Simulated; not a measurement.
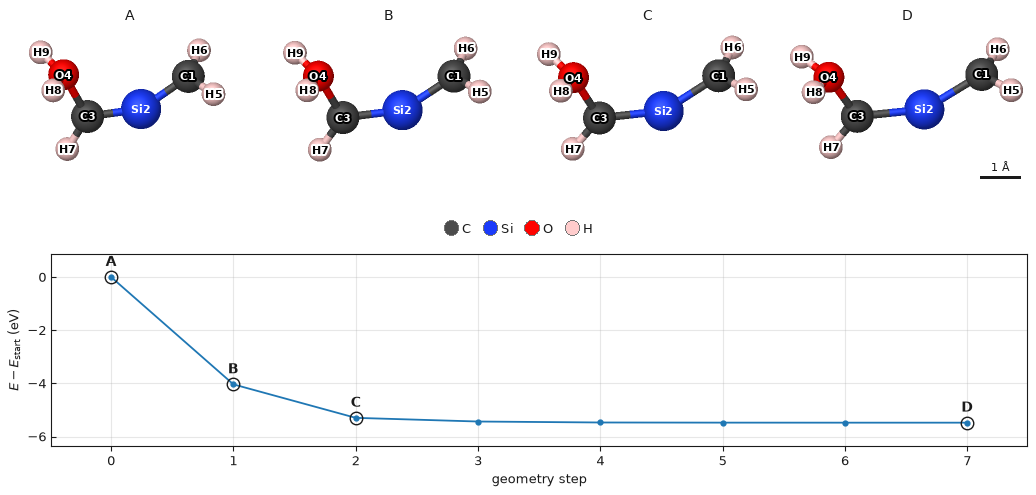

Frames of a relaxation of C2H5OSi (charge +1), marked on the history of the run. The picture is a ball-and-stick view, seen at a tilt.



Level of theory: RKS PBE-D4/def2-SVP. Settings: force threshold 0.03 eV/Å; at most 250 steps.

Question: Describe the path.

Answer: After 7 geometry steps the energy has fallen by 5.479 eV. Largest force component: 21 eV/Å at the start, 0.028 eV/Å at the end. The largest moves after the best rigid fit, 0.55 Å, are those of H5 and H6. By element the largest moves are H 0.55 Å, C 0.42 Å, O 0.31 Å, Si 0.16 Å. Some distances before and after: Si2–O4 2.389 → 2.784 Å, Si2–C3 1.383 → 1.730 Å, C1–Si2 1.486 → 1.727 Å, C3–H7 1.071 → 1.099 Å. Bond angles that change, for instance: H8–O4–H9 124.2° → 109.6°, H5–C1–H6 129.7° → 115.4°, O4–C3–H7 126.5° → 112.2°. From step 0 to 1: H atoms move most (0.20 Å), energy −4.038 eV. From step 1 to 2: H atoms move most (0.20 Å), energy −1.259 eV. From step 2 to 7: H atoms move most (0.17 Å), energy −0.182 eV.

The run behind this (9 atoms in its input) took 6 s on 2 threads of Intel Xeon 6975P-C. Launch command: `dft run in.yaml --threads 2 --pin off --events-out ev --progress --plain --max-ram 4352MiB`. The host was shared, and the program was a development build.
